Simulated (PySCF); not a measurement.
## NMR shielding calculation, with input and output: C$_{5}$H$_{3}$N

- system: C$_{5}$H$_{3}$N, SMILES C=C=C=CC#N
- method: GIAO PBE0/pcSseg-1 NMR shielding, non-relativistic, gas phase (PySCF 2.14.0)

The geometry comes from this level: GFN2-xTB. Figures and captions count atoms from 1; the log counts them from 0 in places.

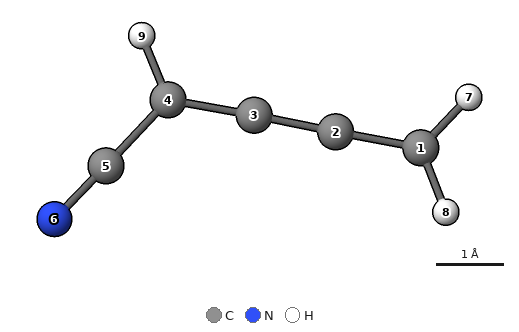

The structure (ball-and-stick view, seen at an oblique angle; atoms are numbered from 1 in the order of the input). Bond lengths as drawn: C–C 1.26 to 1.40 Å, C–H 1.08 Å and C–N 1.15 Å.

### Input
```
{"job": {"kind": "nmr", "xc": "PBE0", "basis": "pcSseg-1", "pop": false}, "charge": 0, "multiplicity": 1}
C     -2.328363     0.151713    -0.206464
C     -1.048519    -0.051898    -0.389952
C      0.174383    -0.262711    -0.577824
C      1.468652    -0.459021    -0.755872
C      2.430296     0.372991    -0.160624
N      3.227709     1.044845     0.319398
H     -3.071041    -0.484094    -0.661322
H     -2.682233     0.964131     0.407523
H      1.842679    -1.269962    -1.368913
```

The first line tells a small driver script what to run in PySCF; the rest is the geometry in Å.

Launched with:
```bash
OMP_NUM_THREADS=1 python <driver script> task.json out
```

### Output
```
coarse grid: 8352 points
cycle   1  E = -246.5594737318  dE =  9.905e-01  |g| = 4.026e-01  |ddm| = 3.303e+00
cycle   2  E = -246.4243041558  dE =  1.352e-01  |g| = 8.855e-01  |ddm| = 1.116e+00
cycle   3  E = -246.6005328483  dE = -1.762e-01  |g| = 8.308e-02  |ddm| = 7.189e-01
cycle   4  E = -246.6019509816  dE = -1.418e-03  |g| = 4.501e-02  |ddm| = 1.202e-01
cycle   5  E = -246.6024220250  dE = -4.710e-04  |g| = 2.160e-02  |ddm| = 5.006e-02
cycle   6  E = -246.6025462537  dE = -1.242e-04  |g| = 3.213e-03  |ddm| = 1.732e-02
cycle   7  E = -246.6025489280  dE = -2.674e-06  |g| = 1.579e-03  |ddm| = 4.560e-03
final grid: 83152 points
cycle   8  E = -246.6394432467  dE = -1.551e-05  |g| = 5.081e-03  |ddm| = 6.240e-02
cycle   9  E = -246.6394364324  dE =  6.814e-06  |g| = 6.860e-03  |ddm| = 1.233e-02
cycle  10  E = -246.6394494166  dE = -1.298e-05  |g| = 2.088e-03  |ddm| = 7.476e-03
cycle  11  E = -246.6394506905  dE = -1.274e-06  |g| = 4.442e-04  |ddm| = 1.783e-03
cycle  12  E = -246.6394507369  dE = -4.645e-08  |g| = 1.047e-04  |ddm| = 4.164e-04
cycle  13  E = -246.6394507386  dE = -1.685e-09  |g| = 5.269e-05  |ddm| = 9.335e-05
cycle  14  E = -246.6394507392  dE = -6.208e-10  |g| = 1.494e-05  |ddm| = 4.545e-05
```

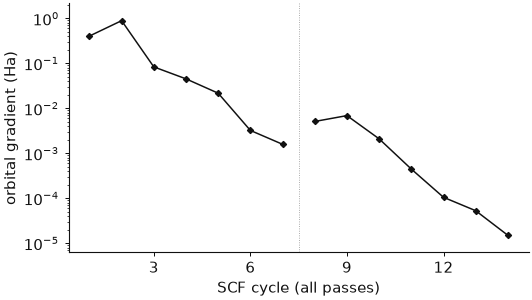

Convergence of the self-consistent field: orbital gradient against the SCF cycle. The dotted line marks the change from a coarse to the final integration grid. The first 7 cycles use a coarse grid, the final grid takes over at cycle 8, and the field converges after 14 cycles in all.

```
converged SCF energy = -246.6394507392

GIAO shielding tensors (ppm)
atom      isotropic    diamagn.    paramagn.     s11        s22        s33       span
  0 C       71.857     265.065    -193.208     -0.795     44.122    172.244    173.039
  1 C        5.991     255.405    -249.413    -29.258     11.304     35.927     65.185
  2 C      -13.383     253.295    -266.678    -43.780    -26.282     29.914     73.694
  3 C       99.975     261.346    -161.371     38.523     94.445    166.957    128.435
  4 C       67.246     261.427    -194.180    -47.115    -42.742    291.595    338.710
  5 N      -57.477     340.142    -397.619   -203.340   -193.246    224.154    427.494
  6 H       25.553      28.813      -3.260     24.334     24.582     27.743      3.408
  7 H       25.527      31.148      -5.621     24.283     24.584     27.713      3.430
  8 H       26.161      27.730      -1.568     22.586     26.849     29.049      6.463
```

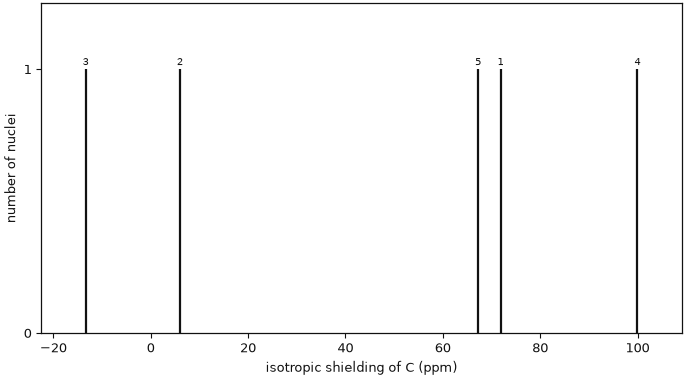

Isotropic shieldings of the carbon nuclei in this fixed geometry, labelled by atom number; shielding grows to the right, so chemical shift grows to the left. The least shielded is C3 (−13.4 ppm), the most shielded C4 (100.0 ppm).

### Results in brief

- outcome: converged
- total energy: −246.639451 hartree
- HOMO: −7.71 eV
- LUMO: −2.86 eV
- dipole moment: 4.59 D
- isotropic shielding, C: −13.4 to 100.0 ppm
- isotropic shielding, N: −57.5 ppm
- isotropic shielding, H: 25.5 to 26.2 ppm
- hardware: 1 CPU thread, shared host
- wall time: 4.3 s
- peak memory: 0.53 GiB

Settings chosen away from the usual ones: PBE0/pcSseg-1.

Hardware: one thread of Intel Xeon 6975P-C. The machine was shared with other jobs.
